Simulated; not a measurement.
**Single-point calculation, with input and output: ZnCd₂S₃**

System: ZnCd₂S₃ (I-4m2, 6 atoms in the cell).
Method: DFT, r2SCAN, paw_fr, spin-orbit coupling.

The structure was made by a generator, so it may or may not be a known phase.

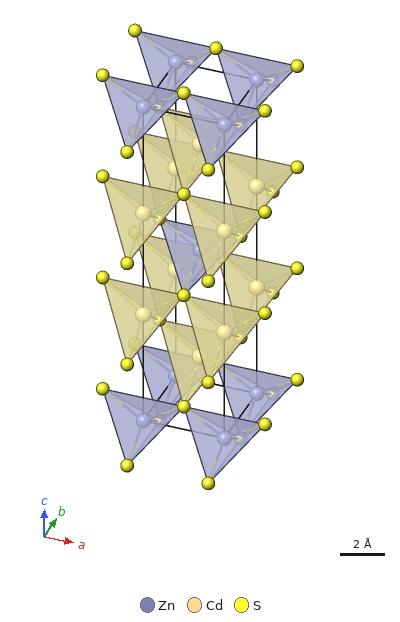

Figure 1. The structure as given in the input (polyhedral view of the cell 2 times as large as that of the calculation, set on its symmetry axes, seen at an oblique angle; polyhedra are completed across the faces of the cell).

**The input**
```yaml
crystal:
  lattice:
    - [-2.0277315603, 2.0277315603, 8.7320517673]
    - [2.0277315603, -2.0277315603, 8.7320517673]
    - [2.0277315603, 2.0277315603, -8.7320517673]
  atoms:
    - { symbol: Zn, position: [0.0, 0.0, 0.0] }
    - { symbol: Cd, position: [0.6614288227, 0.6614288227, 0.0] }
    - { symbol: Cd, position: [0.3385711773, 0.3385711773, 0.0] }
    - { symbol: S, position: [0.75, 0.25, 0.5] }
    - { symbol: S, position: [0.4274873136, 0.9274873136, 0.5] }
    - { symbol: S, position: [0.0725126864, 0.5725126864, 0.5] }
basis:
  ecutwfc: 500
kpoints:
  mp_grid: { grid: [10, 10, 10] }
hamiltonian:
  xc: r2scan
  pseudopotentials: { kind: paw_fr }
scf:
  occupations: { method: methfessel_paxton, width: 0.01 }
output:
  forces: true
  eigenvalues: true
  stress: true
magnetization:
  noncollinear: true
  spin_orbit: true
```

Run on 1 thread of AMD EPYC (Zen 5), 192 GiB of memory available, shared host.

Command:
```bash
dft run input.yaml --threads 1 --pin off --max-ram 2560MiB --backend cpu --events-out ev --progress --plain --runs-dir out
```

**Log**
```
basis.fft_grid_basis auto: the FFT boxes are laid along the combinations [[1, 0, 1], [0, 1, 1], [0, 0, 1]] of the cell's own vectors, 4.055, 4.055 and 9.191 Å long. The dense box has 30×30×72 points. Along the cell's own vectors, as sized, it would have 72×72×72, 5.76 times as many. Of the 8 symmetry operations that the crystal satisfies within crystal.symmetry.tolerance (time reversal apart; of a slab, those that keep its plane) the dense box along the cell's own vectors carries 8, and the one as laid loses 6 of those. basis.fft_grid_basis: typed keeps the cell's own vectors: state it where this run's energies or levels are differenced outside the engine with another run's, or held beside a run that keeps those vectors.
Engine: dft, x86_64-unknown-linux-gnu
Pseudopotentials: kind: paw_fr
Pseudopotential: Zn, paw_fr, valence charge 12, recommended cutoff 500 eV (meta_gga), Zn.paw#standard-fr
Pseudopotential: Cd, paw_fr, valence charge 20, recommended cutoff 500 eV (meta_gga), Cd.paw#standard-fr
Pseudopotential: S, paw_fr, valence charge 6, recommended cutoff 500 eV (meta_gga), S.paw#standard-fr
Functional definition: r2SCAN
  parameter k0 = 0.174
  parameter k1 = 0.065
  parameter a1 = 4.9479
  exchange = r2scan_x(k0 = k0, k1 = k1, a1 = a1)
  correlation = r2scan_c
non-collinear run that drives no moment, with spin-orbit: no starting moment large enough to seed its density (crystal.atoms[].spin), no starting occupations that ask for one, no magnetisation constraint and no magnetic field, so the semilocal B_xc is pinned to zero
Crystal: 6 atoms, lattice volume = 143.614 Å³
Basis set: ecut = 500 eV, 3695 PW (Γ), FFT grids on a1+a3, a2+a3, a3, exchange–correlation on 120×120×288 points (64 copies of the dense FFT grid, shifted against one another)
Bands: 84, of which v1, the nominal top of the filled ones, is band 70 counted from 1 (69 counted from 0)
Symmetry: 8 space group operations + 8 with time reversal
Magnetic group: BNS 119.316 (UNI 976), of the structure as read, at distance tolerance 5.2e-5 Å
k-points: 102 of 1000 (time reversal used)
Projection manifold: j_resolved (fully-relativistic pseudo-atomic orbitals)
Non-local potential: Zn, projectors of the file, l = 0: 2, l = 1: 4, l = 2: 6, l = 3: 2
Non-local potential: Cd, projectors of the file, l = 0: 3, l = 1: 4, l = 2: 4, l = 3: 2
Non-local potential: S, projectors of the file, l = 0: 2, l = 1: 4, l = 2: 4
PAW form: soft (Blöchl's): semilocal exchange-correlation on the pseudo side does not see the compensation charge
PAW frozen core: Zn, regenerated for the run's functional (the file was generated under x = pbe(κ = 0.804, μ = 0.2195149727645171), c = pbe(β = 0.06672455060314922))
PAW frozen core: Cd, regenerated for the run's functional (the file was generated under x = pbe(κ = 0.804, μ = 0.2195149727645171), c = pbe(β = 0.06672455060314922))
PAW frozen core: S, regenerated for the run's functional (the file was generated under x = pbe(κ = 0.804, μ = 0.2195149727645171), c = pbe(β = 0.06672455060314922))
PAW one-centre angular grid: Zn, 590 points (default); XC on 297 of its mesh's 2673 points in the sphere
PAW one-centre angular grid: Cd, 590 points (default); XC on 224 Gauss nodes
PAW one-centre angular grid: S, 302 points (default); XC on 160 Gauss nodes
Initial density: superposition of atomic densities (chi_scale 0.1, normalization cell, long waves kept (reshape's long-wave potential 0.16 eV rms))
Initial wavefunctions: pseudopotential atomic-orbital guess
Functional: x = r2scan, c = r2scan; τ floored in thin density (d = 2e-4 eV/Å³)
iter 1 solved again at ethr=2.07e-3 eV; its pass at ethr=3.10e-3 eV (dr2=1.45e0 eV) is discarded
SCF iter   1: F=—  HF=-22565.330068 eV  |F-HF|=—  |Δ(HF+E_count)|=         —  Δρ=3.64e-2  dr2=1.44e0  dr2_τ=8.95e-3  dr2_m=0.00e0 (ungated)  ethr=2.07e-3  |M|=0.00e0 ∫|m|=0.00e0 μB  |m|>n=0.0e0 m-floor=0.0e0 τ_xc=0.0e0  β_m=0.30  ⟨swp⟩=1.9  Hψ=53345  notcnv=0
preconditioner: auto → Resta (q_TF=auto, 2.420 Å⁻¹)  ε∞=4.7  [insulator: Δε(μ)=1.707 eV  Ē_g=11.839 eV  σ=0.010 eV  W_gap=1.00  n_scr=42 (ndim 8)  ℏωp=22.8 eV  f_vac=0.043  D(μ)=0.00/eV (n_scr^D=0)  ε∞_Penn≈4.7]
spin=Noncollinear: Resta preconditioning applied to the charge; magnetization (m_x, m_y, m_z) channels mix plain (no charge-response kernel on spin).
SCF iter   2: F=—  HF=-22565.258313 eV  |F-HF|=—  |Δ(HF+E_count)|=   7.18e-2  S|Δr|=    0.00e0  Δρ=2.40e-2  dr2=6.58e-1  dr2_τ=8.78e-3  dr2_m=0.00e0 (ungated)  ethr=2.05e-3  |M|=0.00e0 ∫|m|=0.00e0 μB  |m|>n=0.0e0 m-floor=0.0e0 τ_xc=0.0e0  β_m=0.56  ⟨swp⟩=2.1  Hψ=10012  notcnv=0
SCF iter   3: F=—  HF=-22565.284039 eV  |F-HF|=—  |Δ(HF+E_count)|=   2.57e-2  S|Δr|=    0.00e0  Δρ=7.50e-3  dr2=6.12e-2  dr2_τ=3.22e-4  dr2_m=0.00e0 (ungated)  ethr=9.40e-4  |M|=0.00e0 ∫|m|=0.00e0 μB  |m|>n=0.0e0 m-floor=0.0e0 τ_xc=0.0e0  β_m=0.60  ⟨swp⟩=3.7  Hψ=17385  notcnv=0  defer=780
SCF iter   4: F=—  HF=-22565.283842 eV  |F-HF|=—  |Δ(HF+E_count)|=   1.97e-4  S|Δr|=    0.00e0  Δρ=2.67e-3  dr2=8.78e-3  dr2_τ=8.64e-5  dr2_m=0.00e0 (ungated)  ethr=8.75e-5  |M|=0.00e0 ∫|m|=0.00e0 μB  |m|>n=0.0e0 m-floor=0.0e0 τ_xc=0.0e0  β_m=0.59  ⟨swp⟩=2.0  Hψ=11294  notcnv=0  defer=780
SCF iter   5: F=—  HF=-22565.283320 eV  |F-HF|=—  |Δ(HF+E_count)|=   5.23e-4  S|Δr|=    0.00e0  Δρ=9.47e-4  dr2=1.14e-3  dr2_τ=1.05e-5  dr2_m=0.00e0 (ungated)  ethr=1.25e-5  |M|=0.00e0 ∫|m|=0.00e0 μB  |m|>n=0.0e0 m-floor=0.0e0 τ_xc=0.0e0  β_m=0.79  ⟨swp⟩=2.0  Hψ=13408  notcnv=0  defer=780
SCF iter   6: F=—  HF=-22565.283885 eV  |F-HF|=—  |Δ(HF+E_count)|=   5.65e-4  S|Δr|=    0.00e0  Δρ=2.33e-4  dr2=1.26e-4  dr2_τ=3.19e-6  dr2_m=0.00e0 (ungated)  ethr=1.63e-6  |M|=0.00e0 ∫|m|=0.00e0 μB  |m|>n=0.0e0 m-floor=0.0e0 τ_xc=0.0e0  β_m=0.77  ⟨swp⟩=2.0  Hψ=12815  notcnv=0  defer=780
SCF iter   7: F=—  HF=-22565.283889 eV  |F-HF|=—  |Δ(HF+E_count)|=   4.00e-6  S|Δr|=    0.00e0  Δρ=9.25e-5  dr2=1.35e-5  dr2_τ=9.78e-8  dr2_m=0.00e0 (ungated)  ethr=1.79e-7  |M|=0.00e0 ∫|m|=0.00e0 μB  |m|>n=0.0e0 m-floor=0.0e0 τ_xc=0.0e0  β_m=0.89  ⟨swp⟩=2.0  Hψ=12910  notcnv=0  defer=780
SCF iter   8: F=—  HF=-22565.283917 eV  |F-HF|=—  |Δ(HF+E_count)|=   2.79e-5  S|Δr|=    0.00e0  Δρ=1.49e-5  dr2=3.30e-7  dr2_τ=2.72e-9  dr2_m=0.00e0 (ungated)  ethr=1.93e-8  |M|=0.00e0 ∫|m|=0.00e0 μB  |m|>n=0.0e0 m-floor=0.0e0 τ_xc=0.0e0  β_m=0.94  ⟨swp⟩=3.0  Hψ=13842  notcnv=0  defer=780
SCF iter   9: F=-22565.283917 eV  HF=-22565.283917 eV  |F-HF|=7.73e-9  |Δ(HF+E_count)|=   2.58e-7  S|Δr|=    0.00e0  Δρ=4.12e-6  dr2=2.38e-8  dr2_τ=9.84e-11  dr2_m=0.00e0 (ungated)  ethr=1.43e-10  |M|=0.00e0 ∫|m|=0.00e0 μB  |m|>n=0.0e0 m-floor=0.0e0 τ_xc=0.0e0  ⟨swp⟩=11.2  Hψ=40914  notcnv=0
SCF 1 converged in 9 iterations: F = -22565.283917 eV  dr2 = 2.38e-8
  greatest PAW one-centre occupation: 1.001 electrons in one spin orbital (limit 2), on the Cd atom at site 2 (counted from 0), in its partial waves of l = 0
```

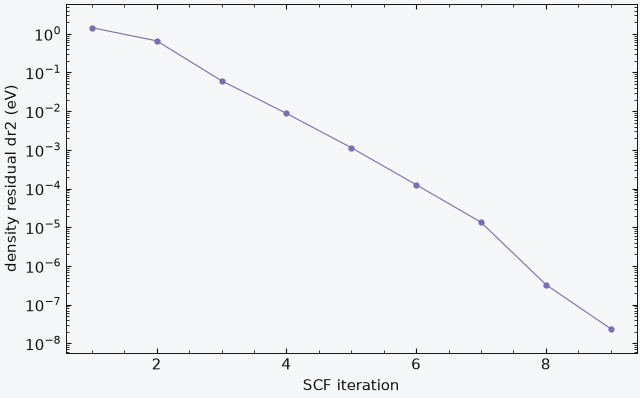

Figure 2. Convergence of the self-consistent field: density residual dr2 against the SCF iteration. The residual falls at every step.

```
SCF converged after 9 iterations
Stability not checked: this state was not tested for a lower state beside it, because cold or Methfessel-Paxton smearing, or corrected tetrahedra, fill the levels in a way that the test cannot read (fill_not_monotonic; see scf.lower_state_search)
Magnetization: |M| = 0.0000 μB,  M = (+0.0000, +0.0000, +0.0000) μB
Absolute magnetization: 0.0000 μB (∫|m|)
  site 0: m = (+0.0000, +0.0000, +0.0000) μB, |m| = 0.0000 μB  (R = 0.99 Å)
  site 1: m = (+0.0000, +0.0000, +0.0000) μB, |m| = 0.0000 μB  (R = 1.05 Å)
  site 2: m = (+0.0000, +0.0000, +0.0000) μB, |m| = 0.0000 μB  (R = 1.05 Å)
  site 3: m = (+0.0000, +0.0000, +0.0000) μB, |m| = 0.0000 μB  (R = 1.05 Å)
  site 4: m = (+0.0000, +0.0000, +0.0000) μB, |m| = 0.0000 μB  (R = 0.99 Å)
  site 5: m = (+0.0000, +0.0000, +0.0000) μB, |m| = 0.0000 μB  (R = 0.99 Å)
Free energy (F): -22565.283917 eV
Harris-Foulkes:  -22565.283917 eV  (|F-HF|=7.73e-9)
Internal energy: -22565.283917 eV  (E = F + TS)
E sigma→0 (E₀):  -22565.283917 eV
Fermi energy:    6.738690 eV
Step filling:    the computed levels leave a gap of 1.6820 eV = 168.2 smearing widths at the electron count; against every level under it full and every level over it empty, smearing changes F+E_penalty+E_count by +0.00e0 meV and its σ→0 estimate by +0.00e0 meV
--- Per-component energies (eV) ---
  E_band       = -1100.520551
  E_kinetic    = 1459.032593
  E_local      = -10272.210688  (includes V_loc(G=0)·N_el)
  E_nonlocal   = 769.957142
  E_hartree    = 4634.057018
  E_xc         = -734.401680
  E_vxc        = -826.865855  (∫ρ·V_xc dr)
  E_paw        = -11871.323116  (= ΣΔE_a)
  E_vpaw       = -1549.292821  (= ΣTr[D̂ρ^β])
  E_aug_tail   = -0.000041  (compensation charges beyond the density's cutoff)
  E_vtau       = 50.738697  (kinetic-family band-sum trace: ∫τ·v_τ [+ j·A + Jᵃ·Aᵃ] dr)
  E_ewald      = -6548.765269
  E_core_change = -1.629876  (= ΣΔE_core)
  E_smearing   = -0.000000  (= −TS)
  E_closure    = 0.000000  (closes the sum)
  Σ components = -22565.283917   (vs F -22565.283917, Δ=0.00e0)
--- Forces (eV/Å), atoms counted from 1 ---
  atom   1  Zn     0.00000000     0.00000000     0.00000000
  atom   2  Cd     0.00000000     0.00000000    -0.01150211
  atom   3  Cd     0.00000000     0.00000000     0.01150211
  atom   4  S     -0.00000000    -0.00000000     0.00000000
  atom   5  S     -0.00000000     0.00000000     0.02626940
  atom   6  S     -0.00000000     0.00000000    -0.02626940
  max |Σ_I F_I| component: 3.47e-18 eV/Å
--- Stress (GPa, compression-positive) ---
       -1.696757       0.000000      -0.000000
        0.000000      -1.696757       0.000000
       -0.000000       0.000000      -1.661887
  P = ⅓ Tr σ = -1.6851 GPa (-16.851 kbar)
--- Band table (eV; the first three rows and the last of 102) ---
  k-point 0: bands = ["-98.1555", "-98.1555", "-98.1555", "-98.1555", "-62.3049", "-62.3049", "-62.3048", "-62.3048", "-56.5889", "-56.5889", "-56.5888", "-56.5888", "-56.5749", "-56.5749", "-56.5747", "-56.5747", "-7.0643", "-7.0643", "-6.5334", "-6.5334", "-6.3825", "-6.3825", "-2.2658", "-2.2658", "-2.2437", "-2.2437", "-2.1713", "-2.1713", "-2.0531", "-2.0531", "-1.7195", "-1.7195", "-1.5389", "-1.5389", "-1.5034", "-1.5034", "-1.4639", "-1.4639", "-1.4115", "-1.4115", "-1.3191", "-1.3191", "-0.4353", "-0.4353", "-0.3591", "-0.3591", "-0.1271", "-0.1271", "-0.0262", "-0.0262", "0.1226", "0.1226", "2.6411", "2.6411", "2.6990", "2.6990", "4.1175", "4.1175", "4.1248", "4.1248", "4.6064", "4.6064", "4.6157", "4.6157", "5.7472", "5.7472", "5.8716", "5.8716", "5.8977", "5.8977", "7.5797", "7.5797", "10.1177", "10.1177", "10.1814", "10.1814", "10.4542", "10.4542", "10.9848", "10.9848", "12.6822", "12.6822", "13.0080", "13.0080"]
  k-point 1: bands = ["-98.1555", "-98.1555", "-98.1555", "-98.1555", "-62.3049", "-62.3049", "-62.3049", "-62.3048", "-56.5890", "-56.5890", "-56.5889", "-56.5889", "-56.5749", "-56.5749", "-56.5747", "-56.5747", "-6.9961", "-6.9956", "-6.5111", "-6.5108", "-6.3732", "-6.3727", "-2.2747", "-2.2526", "-2.2272", "-2.2261", "-2.1522", "-2.1454", "-2.0949", "-1.9757", "-1.7052", "-1.6909", "-1.5559", "-1.5296", "-1.4987", "-1.4632", "-1.4528", "-1.4247", "-1.4245", "-1.3824", "-1.3031", "-1.2969", "-0.4366", "-0.4272", "-0.3743", "-0.2924", "-0.1566", "-0.0567", "-0.0124", "-0.0040", "0.1104", "0.1253", "2.4588", "2.4620", "2.5225", "2.5234", "3.9652", "3.9684", "4.0728", "4.0961", "4.5232", "4.5352", "4.5620", "4.5826", "5.1803", "5.1814", "5.5767", "5.5837", "5.6723", "5.6808", "8.3685", "8.3697", "10.4956", "10.5078", "10.5246", "10.5279", "10.9531", "10.9698", "11.1418", "11.1620", "12.3539", "12.3565", "13.0828", "13.1743"]
  k-point 2: bands = ["-98.1555", "-98.1555", "-98.1555", "-98.1555", "-62.3050", "-62.3049", "-62.3049", "-62.3049", "-56.5891", "-56.5891", "-56.5890", "-56.5890", "-56.5749", "-56.5749", "-56.5748", "-56.5747", "-6.8127", "-6.8120", "-6.4530", "-6.4523", "-6.3502", "-6.3495", "-2.2469", "-2.2341", "-2.1929", "-2.1885", "-2.1389", "-2.0959", "-2.0411", "-1.8945", "-1.6554", "-1.6493", "-1.5548", "-1.4988", "-1.4684", "-1.4341", "-1.4268", "-1.3912", "-1.3697", "-1.3688", "-1.2377", "-1.1693", "-0.4251", "-0.3976", "-0.3399", "-0.2089", "-0.1430", "0.0059", "0.0237", "0.0537", "0.1240", "0.1349", "2.1197", "2.1245", "2.1463", "2.1556", "3.5211", "3.5320", "3.7198", "3.7352", "4.0975", "4.1051", "4.5770", "4.6029", "4.6276", "4.6313", "5.0968", "5.1062", "5.2202", "5.2203", "9.5220", "9.5225", "11.0343", "11.0435", "11.1632", "11.1769", "11.4731", "11.4772", "11.7188", "11.7300", "11.9366", "11.9746", "12.9550", "12.9958"]
  k-point 101: bands = ["-98.1555", "-98.1555", "-98.1555", "-98.1555", "-62.3049", "-62.3049", "-62.3048", "-62.3048", "-56.5889", "-56.5889", "-56.5888", "-56.5888", "-56.5749", "-56.5749", "-56.5747", "-56.5747", "-6.9978", "-6.9978", "-6.7059", "-6.7059", "-6.2785", "-6.2785", "-2.2712", "-2.2712", "-2.2643", "-2.2643", "-2.1818", "-2.1818", "-2.0167", "-2.0167", "-1.7400", "-1.7400", "-1.5214", "-1.5214", "-1.4941", "-1.4941", "-1.4627", "-1.4627", "-1.4232", "-1.4232", "-1.2879", "-1.2879", "-0.4364", "-0.4364", "-0.3273", "-0.3273", "-0.0649", "-0.0649", "-0.0552", "-0.0552", "0.1418", "0.1418", "1.7884", "1.7884", "3.8942", "3.8942", "3.8997", "3.8997", "4.3596", "4.3596", "4.3597", "4.3597", "5.2239", "5.2239", "5.2322", "5.2322", "5.4516", "5.4516", "5.4556", "5.4556", "9.0458", "9.0458", "9.2206", "9.2206", "9.8673", "9.8673", "10.4319", "10.4319", "11.7660", "11.7660", "11.8990", "11.8990", "13.5470", "13.5470"]
```

**Results in brief**

- outcome: converged
- space group (tolerance 0.01 Å): I-4m2 (119)
- electrons treated: 70
- free energy: −22565.2839 eV
- Fermi energy: 6.739 eV
- gap on the k-point mesh: 1.68 eV
- net moment of the cell: 0.00 μB
- integrated absolute moment: 0.00 μB
- pressure: −1.69 GPa
- largest force (length of the vector): 0.026 eV/Å
- wall time: 4.1 min
- peak memory: 2.4 GiB

**Notes**

Settings chosen away from the usual ones: scf.occupations.method set to methfessel_paxton (from gaussian); scf.occupations.width set to 0.01 (from 0.02); hamiltonian.pseudopotentials set to {"kind": "paw_fr"}; magnetization set to {"noncollinear": true, "spin_orbit": true}.
